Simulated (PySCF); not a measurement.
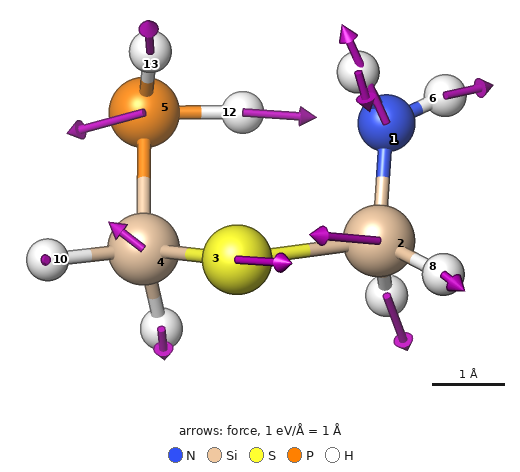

Starting geometry of Si2PNH8S with the computed forces as purple arrows. Style: ball-and-stick. Shown at a tilt.

The start comes from GFN2-xTB. Its atoms were then displaced at random by about 0.01 Å.

These are results of PySCF, PBE0-D3(BJ)/def2-SVP geometry optimisation, gas phase, not measurements. 

Is this structure relaxed? If not, where do the atoms go?

It isn't relaxed: the largest force vector, on the N atom, is 1.63 eV/Å. The final displacements have little in common with the starting forces (cosine between the two patterns −0.03). The largest move after the best rigid fit is that of an H atom, 1.08 Å. Largest moves by element: H 1.08 Å, P 0.45 Å, N 0.43 Å, Si 0.24 Å, S 0.22 Å. Some distances before and after: H–Si 1.436 → 1.491 Å, S–Si 2.100 → 2.155 Å, H–P 1.383 → 1.428 Å, H–Si 1.461 → 1.495 Å. Bond angles that change, for instance: N–Si–S 106.1° → 112.3°, Si–S–Si 104.3° → 99.0°, H–N–H 108.1° → 112.5°. Among other motions, groups turn about N–Si by about 40°, S–Si by about 25°. The energy falls by 22.9 kJ/mol in 16 geometry steps.

The PBE0-D3(BJ)/def2-SVP geometry optimisation behind this (13 atoms in its input) took 3.3 min on one thread of Arm Neoverse N1, with a peak memory of 0.54 GiB. The host was shared with other jobs.
